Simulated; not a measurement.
Single-point calculation, with input and output: CsSO$_{4}$

System: CsSO$_{4}$ (F-43m, 6 atoms in the cell).
Method: DFT, PBE, dispersion d3bj, plane waves, PAW, spin-polarised.

The structure was made by swapping elements on the sites of another compound; it need not be a known phase. Figures and captions count atoms from 1; the log counts them from 0 in places.

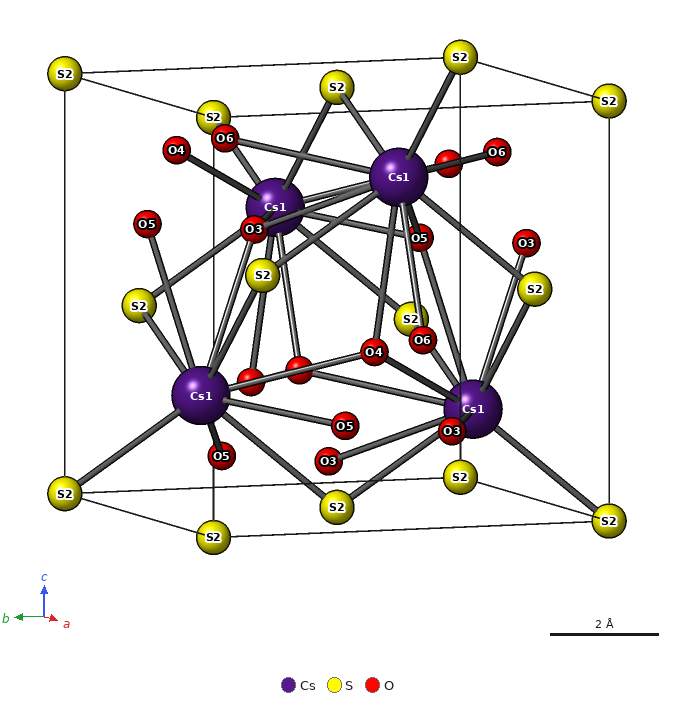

Fig. 1: The input geometry (ball-and-stick view of the cell 4 times as large as that of the calculation, set on its symmetry axes, seen at an oblique angle; atoms are numbered from 1 in the order of the input). An atom can appear more than once, as a periodic image.

Input:
```yaml
crystal:
  lattice:
    - [0.0, 3.9160080546, 3.9160080546]
    - [3.9160080546, 0.0, 3.9160080546]
    - [3.9160080546, 3.9160080546, 0.0]
  atoms:
    - { symbol: Cs, position: [0.25, 0.25, 0.25] }
    - { symbol: S, position: [0.0, 0.0, 0.0], spin: 1.95 }
    - { symbol: O, position: [0.6517887851, 0.0446336446, 0.6517887851], spin: 1.87 }
    - { symbol: O, position: [0.6517887851, 0.6517887851, 0.0446336446], spin: 1.87 }
    - { symbol: O, position: [0.6517887851, 0.6517887851, 0.6517887851], spin: 1.87 }
    - { symbol: O, position: [0.0446336446, 0.6517887851, 0.6517887851], spin: 1.87 }
basis:
  ecutwfc: 420
kpoints:
  mp_grid: { grid: [10, 10, 10] }
hamiltonian:
  xc: pbe
  dispersion: d3bj
scf:
  occupations: { method: gaussian, width: 0.1 }
  lower_state_search: standard
output:
  forces: true
  eigenvalues: true
  stress: true
magnetization:
  spin_polarized: true
```

Launched with:
```bash
dft run input.yaml --threads 1 --pin off --max-ram 2560MiB --backend cpu --events-out ev --progress --plain --runs-dir out
```

The program's output:
```
Engine: dft, x86_64-unknown-linux-gnu
Pseudopotentials: kind: paw
Pseudopotential: Cs, paw, valence charge 9, recommended cutoff 420 eV (normal), Cs.paw
Pseudopotential: S, paw, valence charge 6, recommended cutoff 420 eV (normal), S.paw
Pseudopotential: O, paw, valence charge 6, recommended cutoff 420 eV (normal), O.paw
Functional definition: PBE
  parameter kappa = 0.804
  parameter beta = 0.06672455060314922
  exchange = pbe_x(kappa = kappa, mu = beta*pi^2/3)
  correlation = pbe_c(beta = beta)
Crystal: 6 atoms, lattice volume = 120.105 Å³
Basis set: ecut = 420 eV, 2397 PW (Γ), exchange–correlation on 80×80×80 points (8 copies of the dense FFT grid, shifted against one another)
Bands: 31, of which v1, the nominal top of the filled ones, is band 20 counted from 1 (19 counted from 0)
Symmetry: 24 space group operations
Space group: F-43m (ITA 216), of the structure as read, at distance tolerance 4.9e-5 Å
Magnetic group: BNS 216.74 (UNI 1576), of the structure as read, at distance tolerance 4.9e-5 Å
k-points: 47 of 1000 (time reversal used)
Non-local potential: Cs, projectors of the file, l = 0: 3, l = 1: 2, l = 2: 2, l = 3: 2
Non-local potential: S, projectors of the file, l = 0: 2, l = 1: 2, l = 2: 2
Non-local potential: O, projectors of the file, l = 0: 2, l = 1: 2, l = 2: 1
PAW form: soft (Blöchl's): semilocal exchange-correlation on the pseudo side does not see the compensation charge
PAW one-centre angular grid: Cs, 194 points (default); XC on 64 Gauss nodes
PAW one-centre angular grid: S, 110 points (default); XC on 64 Gauss nodes
PAW one-centre angular grid: O, 110 points (default); XC on 64 Gauss nodes
Initial density: superposition of atomic densities (chi_scale 0.1, normalization cell, long waves kept (reshape's long-wave potential 0.00 eV rms))
Starting moments: Σ|m| = 9.43 μB on 5 of 6 sites
Initial wavefunctions: pseudopotential atomic-orbital guess
Functional: x = pbe(κ = 0.804, μ = 0.2195149727645171), c = pbe(β = 0.06672455060314922)
SCF iter   1: F=—  HF=-8829.774399 eV  |F-HF|=—  |Δ(HF+E_count)|=         —  Δρ=6.46e-2 (↑6.46e-2 ↓4.79e-2)  dr2=2.22e1  dr2_m=7.78e-1  M=6.435 μB ∫|m|=6.485 μB  β_m=0.30  ethr=3.10e-3  ⟨swp⟩=10.8  Hψ=16271  notcnv=0
preconditioner: auto → Kerker (q_TF=auto, 2.262 Å⁻¹)  [metal: Δε(μ)=0.001 eV  Ē_g=11.460 eV  σ=0.100 eV  W_gap=0.01  n_scr=14 (ndim 8)  ℏωp=20.6 eV  f_vac=0.002  D(μ)=13.52/eV (n_scr^D=168)]
spin=Collinear: Kerker preconditioning applied to the charge; magnetization (m = ρ↑ − ρ↓) channel mixes plain (no charge-response kernel on spin).
SCF iter   2: F=—  HF=-8827.397634 eV  |F-HF|=—  |Δ(HF+E_count)|=    2.38e0  Δρ=2.38e-2 (↑2.10e-2 ↓2.38e-2)  dr2=2.83e0  dr2_m=3.35e-1  M=8.978 μB ∫|m|=8.990 μB  β_m=1.00  ethr=3.10e-3  ⟨swp⟩=3.0  Hψ=6906  notcnv=0  defer=107
preconditioner: auto → none  [insulator: Δε(μ)=0.236 eV  Ē_g=11.745 eV  σ=0.100 eV  W_gap=0.88  n_scr=14 (ndim 8)  ℏωp=20.6 eV  f_vac=0.000  D(μ)=0.79/eV (n_scr^D=0)  ε∞_Penn≈4.1]
spin-set hold released at iteration 2 (site moments show no strong build): the magnetisation degrees of freedom join the quasi-Newton model from the next iteration; the mixer history was kept
SCF iter   3: F=—  HF=-8826.532039 eV  |F-HF|=—  |Δ(HF+E_count)|=   8.66e-1  Δρ=9.14e-3 (↑8.92e-3 ↓9.14e-3)  dr2=7.73e-1  dr2_m=1.50e-2  M=9.000 μB ∫|m|=9.039 μB  β_m=0.30  ethr=3.10e-3  ⟨swp⟩=3.0  Hψ=6222  notcnv=0  defer=105
SCF iter   4: F=—  HF=-8826.187894 eV  |F-HF|=—  |Δ(HF+E_count)|=   3.44e-1  Δρ=6.28e-3 (↑6.00e-3 ↓6.28e-3)  dr2=4.28e-2  dr2_m=3.40e-2  M=9.000 μB ∫|m|=9.056 μB  β_m=0.54  ethr=1.98e-3  ⟨swp⟩=3.4  Hψ=5976  notcnv=0  defer=105
SCF iter   5: F=—  HF=-8826.308203 eV  |F-HF|=—  |Δ(HF+E_count)|=   1.20e-1  Δρ=4.38e-3 (↑2.94e-3 ↓4.38e-3)  dr2=6.31e-2  dr2_m=1.01e-2  M=9.000 μB ∫|m|=9.044 μB  β_m=0.67  ethr=1.10e-4  ⟨swp⟩=2.4  Hψ=6500  notcnv=0  defer=99
SCF iter   6: F=—  HF=-8826.311981 eV  |F-HF|=—  |Δ(HF+E_count)|=   3.78e-3  Δρ=3.07e-3 (↑2.15e-3 ↓3.07e-3)  dr2=1.30e-2  dr2_m=5.84e-3  M=9.000 μB ∫|m|=9.045 μB  β_m=0.53  ethr=1.10e-4  ⟨swp⟩=2.6  Hψ=4663  notcnv=0  defer=99
SCF iter   7: F=—  HF=-8826.311060 eV  |F-HF|=—  |Δ(HF+E_count)|=   9.21e-4  Δρ=1.46e-3 (↑1.46e-3 ↓9.85e-4)  dr2=4.57e-4  dr2_m=1.46e-3  M=9.000 μB ∫|m|=9.043 μB  β_m=0.76  ethr=3.33e-5  ⟨swp⟩=1.2  Hψ=3268  notcnv=0  defer=99
SCF iter   8: F=—  HF=-8826.311611 eV  |F-HF|=—  |Δ(HF+E_count)|=   5.52e-4  Δρ=6.45e-4 (↑6.45e-4 ↓4.32e-4)  dr2=1.58e-4  dr2_m=2.82e-4  M=9.000 μB ∫|m|=9.043 μB  β_m=0.88  ethr=1.17e-6  ⟨swp⟩=2.1  Hψ=4212  notcnv=0  defer=99
SCF iter   9: F=—  HF=-8826.311734 eV  |F-HF|=—  |Δ(HF+E_count)|=   1.23e-4  Δρ=2.51e-4 (↑2.51e-4 ↓1.42e-4)  dr2=3.10e-5  dr2_m=3.67e-5  M=9.000 μB ∫|m|=9.042 μB  β_m=0.83  ethr=4.04e-7  ⟨swp⟩=2.4  Hψ=4591  notcnv=0  defer=99
SCF iter  10: F=—  HF=-8826.311750 eV  |F-HF|=—  |Δ(HF+E_count)|=   1.53e-5  Δρ=3.06e-5 (↑1.34e-5 ↓3.06e-5)  dr2=2.09e-6  dr2_m=2.96e-7  M=9.000 μB ∫|m|=9.042 μB  β_m=0.79  ethr=7.96e-8  ⟨swp⟩=2.0  Hψ=4230  notcnv=0  defer=99
iter 11 met the thresholds in force, and the SCF goes on: an eigenvalue changes by 0.56 meV, over its tolerance of 0.50 meV (output.eigenvalues, Limitations)
SCF iter  11: F=-8826.311749 eV  HF=-8826.311749 eV  |F-HF|=1.94e-8  |Δ(HF+E_count)|=   3.22e-7  Δρ=4.07e-6 (↑2.52e-6 ↓4.07e-6)  dr2=3.54e-8  dr2_m=8.51e-9  M=9.000 μB ∫|m|=9.042 μB  β_m=0.82  ethr=2.56e-10  ⟨swp⟩=11.7  Hψ=15454  notcnv=0
SCF iter  12: F=-8826.311749 eV  HF=-8826.311749 eV  |F-HF|=7.01e-9  |Δ(HF+E_count)|=   3.42e-9  Δρ=1.69e-6 (↑6.67e-7 ↓1.69e-6)  dr2=9.04e-9  dr2_m=8.55e-10  M=9.000 μB ∫|m|=9.042 μB  ethr=9.08e-11  ⟨swp⟩=2.0  Hψ=8880  notcnv=0
SCF 1 converged in 12 iterations: F = -8826.311749 eV  dr2 = 9.04e-9
  greatest PAW one-centre occupation: 0.926 electrons in one spin orbital (limit 2), on the Cs atom at site 0 (counted from 0), in its partial waves of l = 0
```

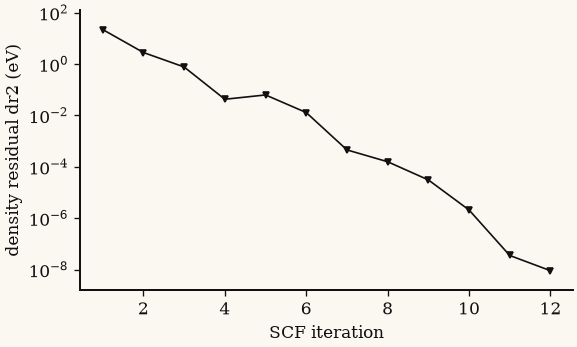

Fig. 2: Convergence of the self-consistent field: density residual dr2 against the SCF iteration. The residual falls almost steadily, with no more than small rises.

```
SCF converged after 12 iterations
an eigenvalue changed by more than its tolerance at an iteration that met the thresholds in force, so the SCF went on 1 time: the last check found none over its tolerance
Magnetization: 9.0000 μB (24.0000 up, 15.0000 down)
Absolute magnetization: 9.0398 μB (∫|ρ↑−ρ↓|, with the PAW one-centre terms)
Spin contamination: 0.0320 ħ² per cell (⟨S²⟩ above its minimum at these occupations)
Per-site moments (μB) at R_I (Å): [(0.05339049529165214, 1.3734307852270438), (1.8642981930229066, 1.3215553762636971), (1.5804523805665764, 0.8974362372318914), (1.5804523805665767, 0.8974362372318914), (1.5804523805665762, 0.8974362372318914), (1.5804523805665762, 0.8974362372318914)]
Free energy (F): -8826.311749 eV
Harris-Foulkes:  -8826.311749 eV  (|F-HF|=7.01e-9)
Internal energy: -8826.309336 eV  (E = F + TS)
E sigma→0 (E₀):  -8826.310542 eV
Entropy (-TS):   -0.002414 eV (-0.402 meV/atom)
Fermi energy:    2.172245 eV
--- Per-component energies (eV) ---
  E_band       = -174.781243
  E_kinetic    = 914.201419
  E_local      = -1953.001904  (includes V_loc(G=0)·N_el)
  E_nonlocal   = 258.234795
  E_hartree    = 671.493998
  E_xc         = -554.101115
  E_vxc        = -573.373110  (∫ρ·V_xc dr)
  E_paw        = -6294.712764  (= ΣΔE_a)
  E_vpaw       = -163.842150  (= ΣTr[D̂ρ^β])
  E_aug_tail   = 0.008816  (compensation charges beyond the density's cutoff)
  E_ewald      = -1867.752514
  E_disp       = -0.680066  (pairwise vdW)
  E_smearing   = -0.002414  (= −TS)
  E_closure    = -0.000000  (closes the sum)
  Σ components = -8826.311749   (vs F -8826.311749, Δ=0.00e0)
--- Forces (eV/Å), atoms counted from 1 ---
  atom   1  Cs    -0.00000000     0.00000000    -0.00000000
  atom   2  S      0.00000000    -0.00000000    -0.00000000
  atom   3  O     -0.00040763     0.00040763    -0.00040763
  atom   4  O     -0.00040763    -0.00040763     0.00040763
  atom   5  O      0.00040763     0.00040763     0.00040763
  atom   6  O      0.00040763    -0.00040763    -0.00040763
  max |Σ_I F_I| component: 1.62e-17 eV/Å
--- Stress (GPa, compression-positive) ---
       -0.832469      -0.000000       0.000000
       -0.000000      -0.832469       0.000000
        0.000000      -0.000000      -0.832469
  P = ⅓ Tr σ = -0.8325 GPa (-8.325 kbar)
--- Band table (eV; the first three rows and the last of 94) ---
  k-point 0 ↑: bands = ["-17.0596", "-16.3003", "-14.5093", "-14.5093", "-14.5093", "-10.2175", "-3.8706", "-3.8706", "-3.8706", "-2.5576", "-1.6451", "-1.6451", "-1.6451", "-0.7273", "-0.7273", "0.6444", "0.6444", "0.6444", "1.3400", "1.3400", "1.3400", "1.7769", "1.7769", "1.7769", "9.5373", "10.5816", "10.5816", "10.9740", "10.9740", "10.9740", "13.6918"]
  k-point 1 ↑: bands = ["-17.0475", "-16.3092", "-14.5152", "-14.5096", "-14.5096", "-10.2270", "-3.8845", "-3.8845", "-3.8808", "-2.5194", "-1.6320", "-1.6320", "-1.5641", "-0.6848", "-0.6848", "0.5830", "0.6266", "0.6266", "1.3270", "1.3270", "1.3407", "1.7154", "1.7728", "1.7728", "9.6753", "10.4458", "10.4458", "10.9455", "11.1415", "11.1415", "13.4015"]
  k-point 2 ↑: bands = ["-17.0143", "-16.3343", "-14.5308", "-14.5105", "-14.5105", "-10.2520", "-3.9206", "-3.9206", "-3.8912", "-2.4190", "-1.5897", "-1.5897", "-1.3809", "-0.5796", "-0.5796", "0.4385", "0.5668", "0.5668", "1.3038", "1.3038", "1.3422", "1.5608", "1.7586", "1.7586", "10.0155", "10.2979", "10.2979", "10.8720", "11.3419", "11.3419", "12.8903"]
  k-point 46 ↓: bands = ["-16.8553", "-13.6947", "-11.7511", "-11.6205", "-11.6003", "-8.2499", "-3.8640", "-3.8043", "-3.5771", "0.5551", "0.7109", "0.8218", "1.3985", "1.6102", "1.9949", "2.3321", "2.6057", "2.9521", "3.7025", "3.9699", "3.9782", "4.2496", "4.7710", "4.8038", "10.4349", "10.4774", "11.1628", "11.6274", "11.8204", "12.4444", "13.4084"]
```

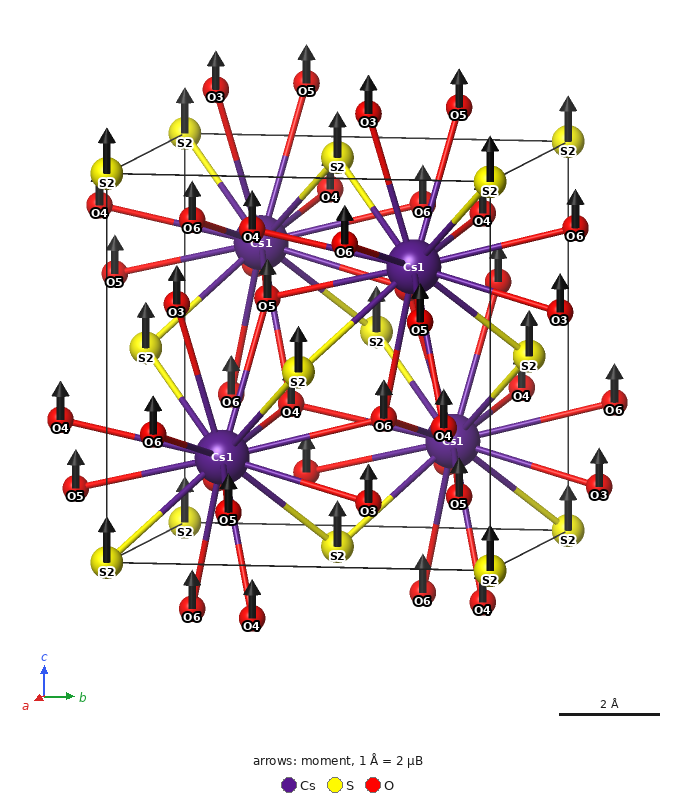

Fig. 3: Magnetic moments of the sites as black arrows (ball-and-stick view of the cell 4 times as large as that of the calculation, set on its symmetry axes, seen slightly off an axis; bonded neighbours outside the cell are drawn too; atoms are numbered from 1 in the order of the input); small moments hardly show. The run is collinear, so the axis drawn is arbitrary. Site moments: S2 (1.86 μB); all 4 O atoms (1.58 μB); Cs1 (0.05 μB). They are counted near the atoms and needn't add up to the moment of the cell.

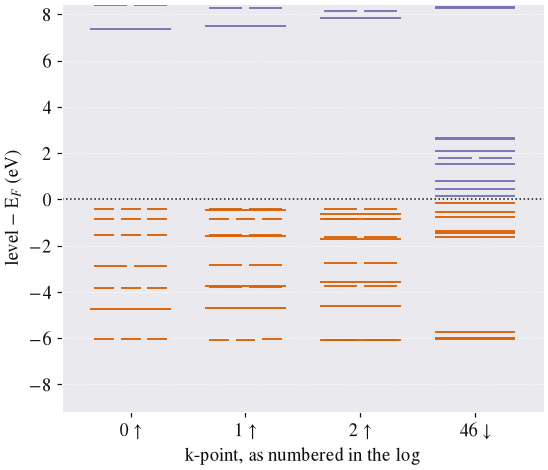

Fig. 4: Kohn–Sham levels near the Fermi level (dotted) at the few k-points that the log prints; levels within 0.02 eV of each other stand side by side. Among these points the highest filled and lowest empty levels are 0.34 eV apart; the gap on the full mesh, 0.22 eV, has an edge at a point that isn't printed.

Results in brief:

```csv
quantity,value
outcome,converged
space group (tolerance 0.01 Å),F-43m (216)
electrons treated,39
free energy,−8826.3117 eV
Fermi energy,2.172 eV
gap on the k-point mesh,0.22 eV
net moment of the cell,9.00 μB
integrated absolute moment,9.04 μB
pressure,−0.83 GPa
largest force (length of the vector),0.001 eV/Å
hardware,"1 thread of Oxide Virtual Turin-like (Zen 5), 32 GiB of memory available, shared host"
wall time,42 s
peak memory,0.57 GiB
```

Remarks:

Settings chosen away from the usual ones: scf.lower_state_search set to standard; hamiltonian.dispersion set to d3bj.
